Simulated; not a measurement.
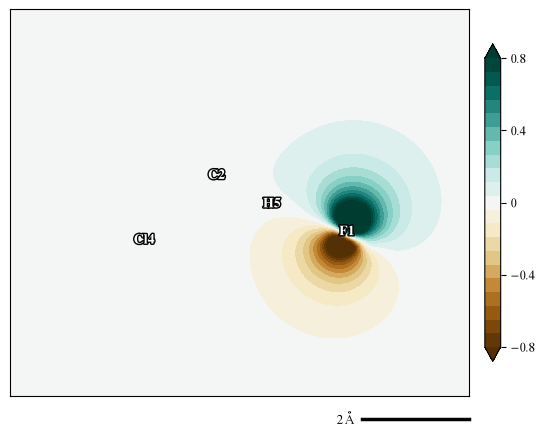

Figure. F···CH2ClF (charge −1). The HOMO−1 on the plane of atoms Cl4, C2 and H5 (values in Å⁻³ᐟ²; the overall sign is arbitrary).

The product side of a reaction path; geometry: PBE0-D4/def2-TZVPD.

Method: RKS PBE0-D4/def2-TZVPPD.

```
atom    x (Å)    y (Å)    z (Å)
   F   0.5469  -2.1816   0.4462
   C  -0.1905   0.3044  -0.0868
   F  -0.3704   0.5374  -1.4320
  Cl   0.9294   1.5789   0.5413
   H   0.2277  -0.7492   0.1252
   H  -1.1433   0.5102   0.4060
```

**What is the character of this orbital?**

By Hirshfeld shares it lies mainly on F1 (about 95 %); largely a lone pair of F1. Its energy is −2.06 eV.

The PBE0-D4/def2-TZVPPD run behind this (6 atoms in its input) took 1.8 s of wall time on 4 threads of Arm Neoverse V1. The host was shared, so the time is rough. The program was a development build.
